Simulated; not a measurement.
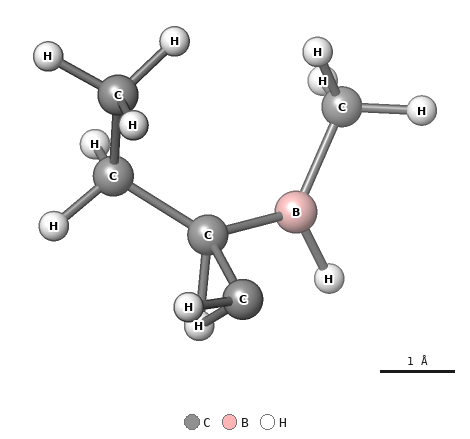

The input geometry (ball-and-stick view, seen at a tilt). Bond lengths as drawn: B–C 1.58 Å, B–H 1.20 Å, C–C 1.41 to 1.53 Å and C–H 1.09 to 1.34 Å.

**Run report: C5H11B, molecular dynamics (part 1 of 3)**

System: C5H11B.
Method: RHF/def2-SVP.

It belongs to a series of runs on one base structure; here: dynamics from the highest image of the converged band.

### What the program printed
```
Engine: dft, x86_64-unknown-linux-gnu
Functional definition: HF
  exchange = exact_x
  correlation = 0
1601 factors; integrals over basis functions are off by at most 2.9e-4 eV
mean field evaluation 1: about -5985.8586 eV, gradient 3.5e1 eV
mean field evaluation 2: about -5986.0263 eV, gradient 3.5e1 eV
mean field evaluation 4: about -5989.8947 eV, gradient 3.7e0 eV
mean field evaluation 8: about -5989.9557 eV, gradient 2.3e-1 eV
mean field -5989.95642053 eV, -220.1268383161 hartree, gradient 1.3e-5 eV, S^2 0.000000; 0 other end points of the search recorded, 0 dependent functions left out
the calculation of the forces begins
reference -5989.95642053 eV, -220.1268383161 hartree; 23, 23 occupied and 116, 116 virtual orbitals, 1601 factors
md step     0: t =     0.00 fs  T =   300.0 K  F+E_penalty+E_count = -5989.95642053 eV  E_kin = 0.581670 eV  conserved = -5989.37475053 eV  (37 SCF iters)
these checks for a lower state are left out or cut short: starts, cluster_reference, orbital_swaps, neighbouring_geometries, increment
1601 factors; integrals over basis functions are off by at most 2.9e-4 eV
mean field evaluation 16: about -5989.9325 eV, gradient 5.4e-1 eV
mean field -5989.93336886 eV, -220.1259911828 hartree, gradient 3.1e-5 eV, S^2 0.000000; 0 other end points of the search recorded, 0 dependent functions left out
the calculation of the forces begins
reference -5989.93336886 eV, -220.1259911828 hartree; 23, 23 occupied and 116, 116 virtual orbitals, 1601 factors
md step     1: t =     0.50 fs  T =   288.2 K  F+E_penalty+E_count = -5989.93336886 eV  E_kin = 0.558865 eV  conserved = -5989.37450360 eV  (36 SCF iters)
[... from here on the SCF iterations and repeated set-up lines of each step are left out, up to the last step ...]
md step     2: t =     1.00 fs  T =   256.5 K  F+E_penalty+E_count = -5989.87052762 eV  E_kin = 0.497242 eV  conserved = -5989.37328576 eV  (36 SCF iters)
md step     3: t =     1.50 fs  T =   214.7 K  F+E_penalty+E_count = -5989.78775311 eV  E_kin = 0.416296 eV  conserved = -5989.37145742 eV  (36 SCF iters)
md step     4: t =     2.00 fs  T =   177.4 K  F+E_penalty+E_count = -5989.71377771 eV  E_kin = 0.343947 eV  conserved = -5989.36983121 eV  (36 SCF iters)
md step     5: t =     2.50 fs  T =   157.0 K  F+E_penalty+E_count = -5989.67374357 eV  E_kin = 0.304496 eV  conserved = -5989.36924781 eV  (37 SCF iters)
md step     6: t =     3.00 fs  T =   158.2 K  F+E_penalty+E_count = -5989.67668344 eV  E_kin = 0.306714 eV  conserved = -5989.36996940 eV  (37 SCF iters)
md step     7: t =     3.50 fs  T =   175.4 K  F+E_penalty+E_count = -5989.71161887 eV  E_kin = 0.340130 eV  conserved = -5989.37148885 eV  (36 SCF iters)
md step     8: t =     4.00 fs  T =   197.0 K  F+E_penalty+E_count = -5989.75497740 eV  E_kin = 0.382019 eV  conserved = -5989.37295835 eV  (35 SCF iters)
md step     9: t =     4.50 fs  T =   211.2 K  F+E_penalty+E_count = -5989.78330102 eV  E_kin = 0.409536 eV  conserved = -5989.37376544 eV  (37 SCF iters)
md step    10: t =     5.00 fs  T =   211.0 K  F+E_penalty+E_count = -5989.78286416 eV  E_kin = 0.409101 eV  conserved = -5989.37376329 eV  (37 SCF iters)
md step    11: t =     5.50 fs  T =   195.6 K  F+E_penalty+E_count = -5989.75246110 eV  E_kin = 0.379314 eV  conserved = -5989.37314661 eV  (37 SCF iters)
md step    12: t =     6.00 fs  T =   169.5 K  F+E_penalty+E_count = -5989.70082738 eV  E_kin = 0.328599 eV  conserved = -5989.37222819 eV  (36 SCF iters)
md step    13: t =     6.50 fs  T =   139.6 K  F+E_penalty+E_count = -5989.64192869 eV  E_kin = 0.270640 eV  conserved = -5989.37128895 eV  (37 SCF iters)
md step    14: t =     7.00 fs  T =   113.4 K  F+E_penalty+E_count = -5989.59047564 eV  E_kin = 0.219948 eV  conserved = -5989.37052814 eV  (37 SCF iters)
md step    15: t =     7.50 fs  T =    97.2 K  F+E_penalty+E_count = -5989.55858329 eV  E_kin = 0.188511 eV  conserved = -5989.37007257 eV  (38 SCF iters)
md step    16: t =     8.00 fs  T =    94.7 K  F+E_penalty+E_count = -5989.55356506 eV  E_kin = 0.183563 eV  conserved = -5989.37000178 eV  (31 SCF iters)
md step    17: t =     8.50 fs  T =   106.4 K  F+E_penalty+E_count = -5989.57656386 eV  E_kin = 0.206205 eV  conserved = -5989.37035875 eV  (32 SCF iters)
md step    18: t =     9.00 fs  T =   129.3 K  F+E_penalty+E_count = -5989.62190512 eV  E_kin = 0.250775 eV  conserved = -5989.37112976 eV  (38 SCF iters)
md step    19: t =     9.50 fs  T =   157.5 K  F+E_penalty+E_count = -5989.67748566 eV  E_kin = 0.305289 eV  conserved = -5989.37219635 eV  (38 SCF iters)
md step    20: t =    10.00 fs  T =   182.4 K  F+E_penalty+E_count = -5989.72687464 eV  E_kin = 0.353584 eV  conserved = -5989.37329094 eV  (38 SCF iters)
md step    21: t =    10.50 fs  T =   195.8 K  F+E_penalty+E_count = -5989.75368262 eV  E_kin = 0.379671 eV  conserved = -5989.37401138 eV  (38 SCF iters)
md step    22: t =    11.00 fs  T =   192.8 K  F+E_penalty+E_count = -5989.74779989 eV  E_kin = 0.373847 eV  conserved = -5989.37395257 eV  (38 SCF iters)
md step    23: t =    11.50 fs  T =   174.5 K  F+E_penalty+E_count = -5989.71134918 eV  E_kin = 0.338387 eV  conserved = -5989.37296267 eV  (38 SCF iters)
md step    24: t =    12.00 fs  T =   149.1 K  F+E_penalty+E_count = -5989.66051486 eV  E_kin = 0.289127 eV  conserved = -5989.37138800 eV  (38 SCF iters)
md step    25: t =    12.50 fs  T =   128.8 K  F+E_penalty+E_count = -5989.61985946 eV  E_kin = 0.249825 eV  conserved = -5989.37003447 eV  (38 SCF iters)
md step    26: t =    13.00 fs  T =   124.0 K  F+E_penalty+E_count = -5989.61010021 eV  E_kin = 0.240414 eV  conserved = -5989.36968595 eV  (38 SCF iters)
md step    27: t =    13.50 fs  T =   137.2 K  F+E_penalty+E_count = -5989.63651528 eV  E_kin = 0.266005 eV  conserved = -5989.37051072 eV  (37 SCF iters)
md step    28: t =    14.00 fs  T =   162.2 K  F+E_penalty+E_count = -5989.68644212 eV  E_kin = 0.314492 eV  conserved = -5989.37195022 eV  (38 SCF iters)
md step    29: t =    14.50 fs  T =   187.9 K  F+E_penalty+E_count = -5989.73745853 eV  E_kin = 0.364265 eV  conserved = -5989.37319391 eV  (38 SCF iters)
md step    30: t =    15.00 fs  T =   204.2 K  F+E_penalty+E_count = -5989.76956835 eV  E_kin = 0.395851 eV  conserved = -5989.37371708 eV  (38 SCF iters)
md step    31: t =    15.50 fs  T =   206.3 K  F+E_penalty+E_count = -5989.77349795 eV  E_kin = 0.400044 eV  conserved = -5989.37345442 eV  (38 SCF iters)
md step    32: t =    16.00 fs  T =   195.7 K  F+E_penalty+E_count = -5989.75218700 eV  E_kin = 0.379533 eV  conserved = -5989.37265371 eV  (38 SCF iters)
md step    33: t =    16.50 fs  T =   178.3 K  F+E_penalty+E_count = -5989.71731335 eV  E_kin = 0.345654 eV  conserved = -5989.37165939 eV  (38 SCF iters)
md step    34: t =    17.00 fs  T =   161.6 K  F+E_penalty+E_count = -5989.68403526 eV  E_kin = 0.313264 eV  conserved = -5989.37077082 eV  (38 SCF iters)
md step    35: t =    17.50 fs  T =   152.7 K  F+E_penalty+E_count = -5989.66621273 eV  E_kin = 0.296024 eV  conserved = -5989.37018910 eV  (37 SCF iters)
md step    36: t =    18.00 fs  T =   156.3 K  F+E_penalty+E_count = -5989.67308041 eV  E_kin = 0.303068 eV  conserved = -5989.37001279 eV  (38 SCF iters)
md step    37: t =    18.50 fs  T =   174.0 K  F+E_penalty+E_count = -5989.70754609 eV  E_kin = 0.337294 eV  conserved = -5989.37025184 eV  (37 SCF iters)
md step    38: t =    19.00 fs  T =   203.8 K  F+E_penalty+E_count = -5989.76596633 eV  E_kin = 0.395125 eV  conserved = -5989.37084089 eV  (38 SCF iters)
md step    39: t =    19.50 fs  T =   241.1 K  F+E_penalty+E_count = -5989.83920524 eV  E_kin = 0.467558 eV  conserved = -5989.37164769 eV  (38 SCF iters)
md step    40: t =    20.00 fs  T =   279.7 K  F+E_penalty+E_count = -5989.91483344 eV  E_kin = 0.542358 eV  conserved = -5989.37247573 eV  (38 SCF iters)
md step    41: t =    20.50 fs  T =   313.2 K  F+E_penalty+E_count = -5989.98037828 eV  E_kin = 0.607309 eV  conserved = -5989.37306890 eV  (40 SCF iters)
md step    42: t =    21.00 fs  T =   337.5 K  F+E_penalty+E_count = -5990.02745225 eV  E_kin = 0.654307 eV  conserved = -5989.37314526 eV  (36 SCF iters)
md step    43: t =    21.50 fs  T =   352.6 K  F+E_penalty+E_count = -5990.05611049 eV  E_kin = 0.683612 eV  conserved = -5989.37249871 eV  (37 SCF iters)
md step    44: t =    22.00 fs  T =   364.4 K  F+E_penalty+E_count = -5990.07776101 eV  E_kin = 0.706580 eV  conserved = -5989.37118143 eV  (37 SCF iters)
md step    45: t =    22.50 fs  T =   383.9 K  F+E_penalty+E_count = -5990.11393071 eV  E_kin = 0.744278 eV  conserved = -5989.36965229 eV  (37 SCF iters)
md step    46: t =    23.00 fs  T =   423.1 K  F+E_penalty+E_count = -5990.18897948 eV  E_kin = 0.820318 eV  conserved = -5989.36866100 eV  (36 SCF iters)
md step    47: t =    23.50 fs  T =   490.0 K  F+E_penalty+E_count = -5990.31880057 eV  E_kin = 0.949998 eV  conserved = -5989.36880214 eV  (37 SCF iters)
md step    48: t =    24.00 fs  T =   583.8 K  F+E_penalty+E_count = -5990.50206878 eV  E_kin = 1.131979 eV  conserved = -5989.37009007 eV  (36 SCF iters)
md step    49: t =    24.50 fs  T =   695.3 K  F+E_penalty+E_count = -5990.72009381 eV  E_kin = 1.348109 eV  conserved = -5989.37198488 eV  (36 SCF iters)
md step    50: t =    25.00 fs  T =   810.3 K  F+E_penalty+E_count = -5990.94495453 eV  E_kin = 1.571147 eV  conserved = -5989.37380786 eV  (36 SCF iters)
md step    51: t =    25.50 fs  T =   915.4 K  F+E_penalty+E_count = -5991.14998403 eV  E_kin = 1.774875 eV  conserved = -5989.37510892 eV  (35 SCF iters)
md step    52: t =    26.00 fs  T =  1001.2 K  F+E_penalty+E_count = -5991.31704162 eV  E_kin = 1.941294 eV  conserved = -5989.37574753 eV  (35 SCF iters)
md step    53: t =    26.50 fs  T =  1064.1 K  F+E_penalty+E_count = -5991.43896824 eV  E_kin = 2.063174 eV  conserved = -5989.37579431 eV  (35 SCF iters)
md step    54: t =    27.00 fs  T =  1105.3 K  F+E_penalty+E_count = -5991.51846107 eV  E_kin = 2.143041 eV  conserved = -5989.37541982 eV  (36 SCF iters)
md step    55: t =    27.50 fs  T =  1129.6 K  F+E_penalty+E_count = -5991.56508441 eV  E_kin = 2.190252 eV  conserved = -5989.37483253 eV  (36 SCF iters)
md step    56: t =    28.00 fs  T =  1143.6 K  F+E_penalty+E_count = -5991.59157731 eV  E_kin = 2.217333 eV  conserved = -5989.37424434 eV  (36 SCF iters)
md step    57: t =    28.50 fs  T =  1153.4 K  F+E_penalty+E_count = -5991.61018039 eV  E_kin = 2.236338 eV  conserved = -5989.37384196 eV  (36 SCF iters)
md step    58: t =    29.00 fs  T =  1163.4 K  F+E_penalty+E_count = -5991.62952608 eV  E_kin = 2.255768 eV  conserved = -5989.37375782 eV  (36 SCF iters)
md step    59: t =    29.50 fs  T =  1175.2 K  F+E_penalty+E_count = -5991.65255667 eV  E_kin = 2.278512 eV  conserved = -5989.37404491 eV  (36 SCF iters)
md step    60: t =    30.00 fs  T =  1186.9 K  F+E_penalty+E_count = -5991.67585934 eV  E_kin = 2.301208 eV  conserved = -5989.37465129 eV  (36 SCF iters)
md step    61: t =    30.50 fs  T =  1194.2 K  F+E_penalty+E_count = -5991.69075320 eV  E_kin = 2.315353 eV  conserved = -5989.37539989 eV  (36 SCF iters)
md step    62: t =    31.00 fs  T =  1191.6 K  F+E_penalty+E_count = -5991.68634122 eV  E_kin = 2.310348 eV  conserved = -5989.37599371 eV  (34 SCF iters)
md step    63: t =    31.50 fs  T =  1175.0 K  F+E_penalty+E_count = -5991.65433661 eV  E_kin = 2.278262 eV  conserved = -5989.37607501 eV  (33 SCF iters)
md step    64: t =    32.00 fs  T =  1144.6 K  F+E_penalty+E_count = -5991.59457209 eV  E_kin = 2.219189 eV  conserved = -5989.37538291 eV  (35 SCF iters)
md step    65: t =    32.50 fs  T =  1106.2 K  F+E_penalty+E_count = -5991.51871835 eV  E_kin = 2.144742 eV  conserved = -5989.37397672 eV  (34 SCF iters)
md step    66: t =    33.00 fs  T =  1071.0 K  F+E_penalty+E_count = -5991.44894731 eV  E_kin = 2.076581 eV  conserved = -5989.37236672 eV  (34 SCF iters)
md step    67: t =    33.50 fs  T =  1051.4 K  F+E_penalty+E_count = -5991.40991898 eV  E_kin = 2.038591 eV  conserved = -5989.37132763 eV  (34 SCF iters)
md step    68: t =    34.00 fs  T =  1055.1 K  F+E_penalty+E_count = -5991.41708416 eV  E_kin = 2.045662 eV  conserved = -5989.37142171 eV  (34 SCF iters)
md step    69: t =    34.50 fs  T =  1080.9 K  F+E_penalty+E_count = -5991.46828799 eV  E_kin = 2.095669 eV  conserved = -5989.37261868 eV  (35 SCF iters)
md step    70: t =    35.00 fs  T =  1119.1 K  F+E_penalty+E_count = -5991.54415008 eV  E_kin = 2.169792 eV  conserved = -5989.37435832 eV  (34 SCF iters)
md step    71: t =    35.50 fs  T =  1155.5 K  F+E_penalty+E_count = -5991.61640819 eV  E_kin = 2.240467 eV  conserved = -5989.37594160 eV  (35 SCF iters)
md step    72: t =    36.00 fs  T =  1176.8 K  F+E_penalty+E_count = -5991.65861356 eV  E_kin = 2.281734 eV  conserved = -5989.37687955 eV  (34 SCF iters)
md step    73: t =    36.50 fs  T =  1174.3 K  F+E_penalty+E_count = -5991.65390706 eV  E_kin = 2.276899 eV  conserved = -5989.37700854 eV  (34 SCF iters)
md step    74: t =    37.00 fs  T =  1145.7 K  F+E_penalty+E_count = -5991.59790309 eV  E_kin = 2.221477 eV  conserved = -5989.37642654 eV  (35 SCF iters)
md step    75: t =    37.50 fs  T =  1094.5 K  F+E_penalty+E_count = -5991.49746364 eV  E_kin = 2.122090 eV  conserved = -5989.37537335 eV  (36 SCF iters)
md step    76: t =    38.00 fs  T =  1027.9 K  F+E_penalty+E_count = -5991.36711607 eV  E_kin = 1.992980 eV  conserved = -5989.37413570 eV  (36 SCF iters)
md step    77: t =    38.50 fs  T =   955.0 K  F+E_penalty+E_count = -5991.22462726 eV  E_kin = 1.851643 eV  conserved = -5989.37298454 eV  (36 SCF iters)
md step    78: t =    39.00 fs  T =   884.3 K  F+E_penalty+E_count = -5991.08674826 eV  E_kin = 1.714613 eV  conserved = -5989.37213526 eV  (36 SCF iters)
md step    79: t =    39.50 fs  T =   822.1 K  F+E_penalty+E_count = -5990.96578613 eV  E_kin = 1.594063 eV  conserved = -5989.37172278 eV  (36 SCF iters)
md step    80: t =    40.00 fs  T =   771.4 K  F+E_penalty+E_count = -5990.86744424 eV  E_kin = 1.495660 eV  conserved = -5989.37178436 eV  (37 SCF iters)
md step    81: t =    40.50 fs  T =   731.3 K  F+E_penalty+E_count = -5990.79023423 eV  E_kin = 1.417986 eV  conserved = -5989.37224852 eV  (37 SCF iters)
md step    82: t =    41.00 fs  T =   698.2 K  F+E_penalty+E_count = -5990.72666755 eV  E_kin = 1.353743 eV  conserved = -5989.37292500 eV  (37 SCF iters)
md step    83: t =    41.50 fs  T =   666.8 K  F+E_penalty+E_count = -5990.66632683 eV  E_kin = 1.292811 eV  conserved = -5989.37351617 eV  (36 SCF iters)
md step    84: t =    42.00 fs  T =   632.8 K  F+E_penalty+E_count = -5990.60052708 eV  E_kin = 1.226841 eV  conserved = -5989.37368640 eV  (40 SCF iters)
md step    85: t =    42.50 fs  T =   595.3 K  F+E_penalty+E_count = -5990.52738587 eV  E_kin = 1.154176 eV  conserved = -5989.37320969 eV  (37 SCF iters)
md step    86: t =    43.00 fs  T =   558.5 K  F+E_penalty+E_count = -5990.45499971 eV  E_kin = 1.082849 eV  conserved = -5989.37215060 eV  (36 SCF iters)
md step    87: t =    43.50 fs  T =   530.8 K  F+E_penalty+E_count = -5990.40016459 eV  E_kin = 1.029251 eV  conserved = -5989.37091372 eV  (36 SCF iters)
md step    88: t =    44.00 fs  T =   522.0 K  F+E_penalty+E_count = -5990.38210749 eV  E_kin = 1.012069 eV  conserved = -5989.37003880 eV  (36 SCF iters)
md step    89: t =    44.50 fs  T =   538.7 K  F+E_penalty+E_count = -5990.41434562 eV  E_kin = 1.044487 eV  conserved = -5989.36985890 eV  (36 SCF iters)
md step    90: t =    45.00 fs  T =   582.4 K  F+E_penalty+E_count = -5990.49961932 eV  E_kin = 1.129287 eV  conserved = -5989.37033202 eV  (36 SCF iters)
md step    91: t =    45.50 fs  T =   649.5 K  F+E_penalty+E_count = -5990.63040045 eV  E_kin = 1.259236 eV  conserved = -5989.37116445 eV  (36 SCF iters)
md step    92: t =    46.00 fs  T =   733.0 K  F+E_penalty+E_count = -5990.79329709 eV  E_kin = 1.421243 eV  conserved = -5989.37205359 eV  (36 SCF iters)
md step    93: t =    46.50 fs  T =   825.7 K  F+E_penalty+E_count = -5990.97381162 eV  E_kin = 1.600964 eV  conserved = -5989.37284781 eV  (36 SCF iters)
md step    94: t =    47.00 fs  T =   920.8 K  F+E_penalty+E_count = -5991.15899256 eV  E_kin = 1.785432 eV  conserved = -5989.37356020 eV  (36 SCF iters)
md step    95: t =    47.50 fs  T =  1012.6 K  F+E_penalty+E_count = -5991.33764715 eV  E_kin = 1.963371 eV  conserved = -5989.37427659 eV  (35 SCF iters)
md step    96: t =    48.00 fs  T =  1095.7 K  F+E_penalty+E_count = -5991.49940719 eV  E_kin = 2.124381 eV  conserved = -5989.37502639 eV  (35 SCF iters)
md step    97: t =    48.50 fs  T =  1164.9 K  F+E_penalty+E_count = -5991.63441598 eV  E_kin = 2.258697 eV  conserved = -5989.37571849 eV  (35 SCF iters)
md step    98: t =    49.00 fs  T =  1216.3 K  F+E_penalty+E_count = -5991.73447390 eV  E_kin = 2.358276 eV  conserved = -5989.37619773 eV  (35 SCF iters)
md step    99: t =    49.50 fs  T =  1247.4 K  F+E_penalty+E_count = -5991.79486892 eV  E_kin = 2.418500 eV  conserved = -5989.37636936 eV  (35 SCF iters)
```

The run behind this (17 atoms in its input) took 5.6 min of wall time on 2 threads of Intel Xeon 6975P-C (Granite Rapids), with a peak memory of 0.4 GiB. Command: `dft run input.yaml --threads 2 --pin off --max-ram 3072MiB --backend cpu --events-out ev --progress --plain --runs-dir out`. The host was shared, and the program was a development build.
